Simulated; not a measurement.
```yaml
crystal:
  periodic: [false, false, false]
  atoms:
    - {symbol: N, position_ang: [-0.950100, 0.828700, -0.386600]}
    - {symbol: B, position_ang: [-0.089200, -0.170400, 0.248300]}
    - {symbol: Te, position_ang: [1.933100, -0.675300, -0.544900]}
    - {symbol: H, position_ang: [-1.938300, 1.155000, -0.097600]}
    - {symbol: H, position_ang: [-0.586600, 1.403800, -1.311700]}
    - {symbol: H, position_ang: [-0.563400, -0.636200, 1.331600]}
    - {symbol: H, position_ang: [2.220800, -1.853300, 0.733600]}
basis:
  gaussian: {orbitals: def2-TZVPP}
hamiltonian: {xc: {name: BHLYP}, dispersion: d4}
output: {forces: true}
```

Geometry: atoms displaced at random (about 0.03 Å) from a stationary point of GFN2-xTB.

Work out the structure from the coordinates.

Formula BH4NTe. Its SMILES string is `NB[TeH]`. It has no ring. Among its groups: B–H bond. All atoms lie on one plane. Coordination: 1 N trigonal planar; 1 B trigonal planar; 1 Te bent.

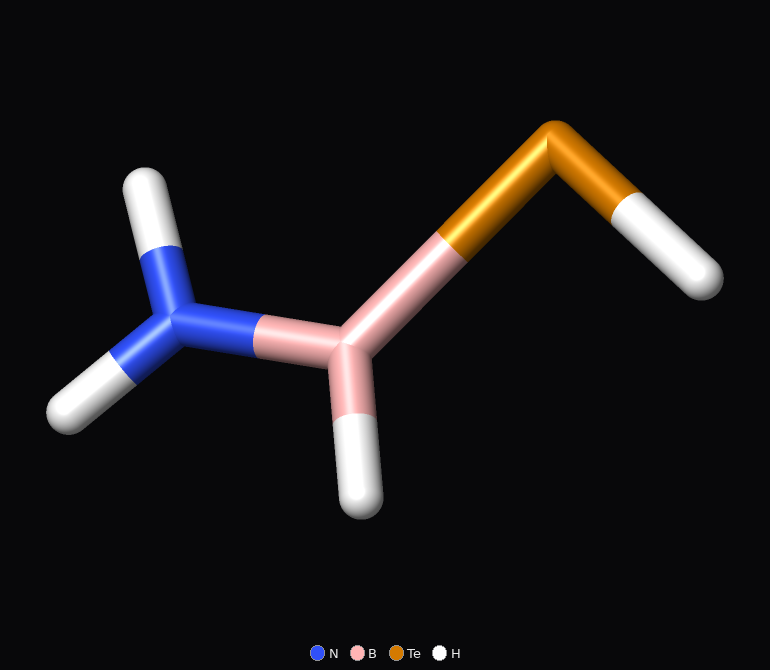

Source: calculation with the program.

Cost: the BHLYP-D4/def2-TZVPP run behind this (7 atoms in its input) took 1.6 s of wall time on 4 threads (processor not recorded). The program was a development build.
